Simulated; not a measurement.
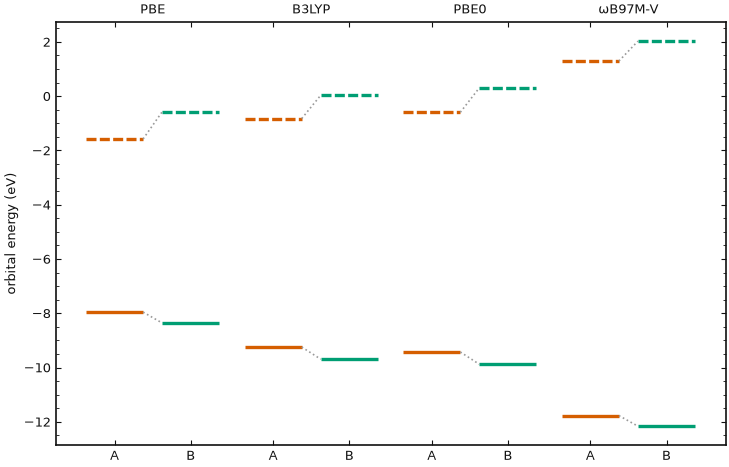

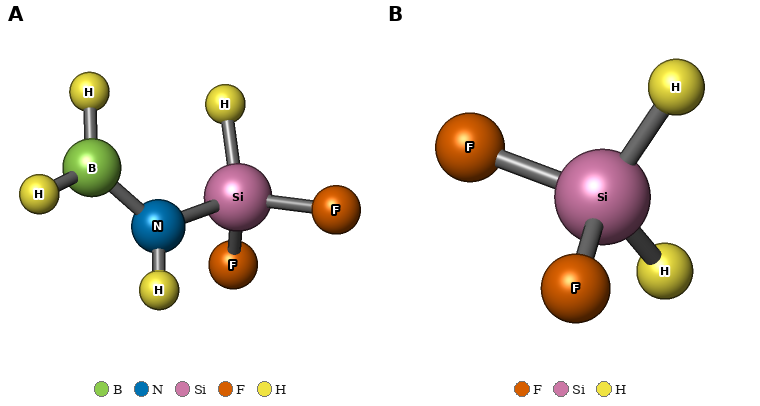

One change: A, BSiNH₄F₂ (SMILES BN[SiH](F)F), becomes B, SiH₂F₂ (SMILES F[SiH2]F). BNH₃ (bound through N) on Si is replaced by H. HOMO (solid) and LUMO (dashed) computed in def2-TZVPP at PBE0-D4/def2-TZVP geometries, both minima by their frequencies, gas phase. Empty levels above zero depend strongly on the basis.

### What does the change do to HOMO and LUMO?

PBE: the HOMO falls by 0.40 eV, the LUMO rises by 1.00 eV, and the separation goes from 6.38 to 7.78 eV. B3LYP: the HOMO falls by 0.45 eV, the LUMO rises by 0.86 eV, and the separation goes from 8.42 to 9.73 eV. PBE0: the HOMO falls by 0.45 eV, the LUMO rises by 0.90 eV, and the separation goes from 8.83 to 10.19 eV. ωB97M-V: the HOMO falls by 0.39 eV, the LUMO rises by 0.73 eV, and the separation goes from 13.07 to 14.19 eV.

### Do the functionals agree on the effect?

They agree on the direction for both levels; the HOMO shift lies between −0.45 and −0.39 eV and the LUMO shift between 0.73 and 1.00 eV, while the separations themselves differ by up to 6.7 eV between functionals.

Known limits of this run: one conformer of each flexible molecule.
